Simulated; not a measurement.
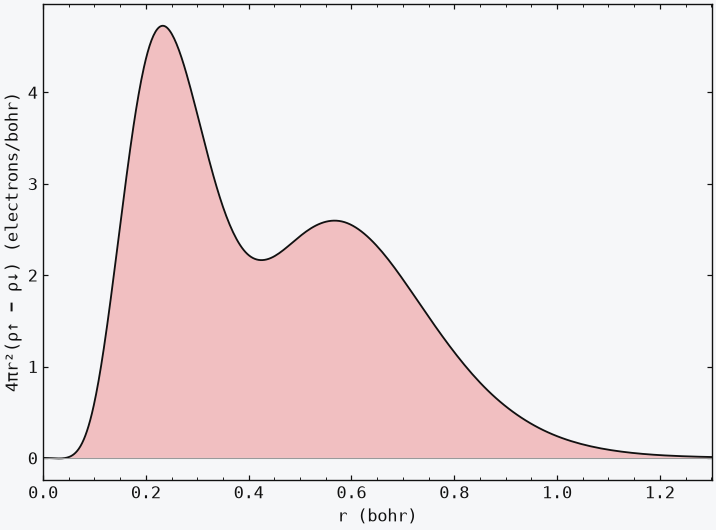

System: the uranium ion U⁴⁴⁺, configuration [Kr] 4d10 4f1 5f1 (high spin). Method: scalar-relativistic Kohn-Sham, SCAN, spin-polarised, spherical densities, finite nucleus; computed with the in-house radial solver.

```
Z 92
configuration [Kr] 4d10 4f1 5f1
relativity scalar-relativistic
functional scan,scan
spin polarised
nucleus finite rms 5.8571 fm
c 137.035999084
```

The plot shows the radial spin density.

Describe it and give its main numbers.

Answer. The curve integrates to 2 unpaired electrons, held by 4f (+1) and 5f (+1). Its largest value, 4.73 electrons/bohr, lies near r = 0.23 bohr. Regions of the opposite sign are negligible.

The run behind this took 0.19 s (wall time) on one thread (processor not recorded).
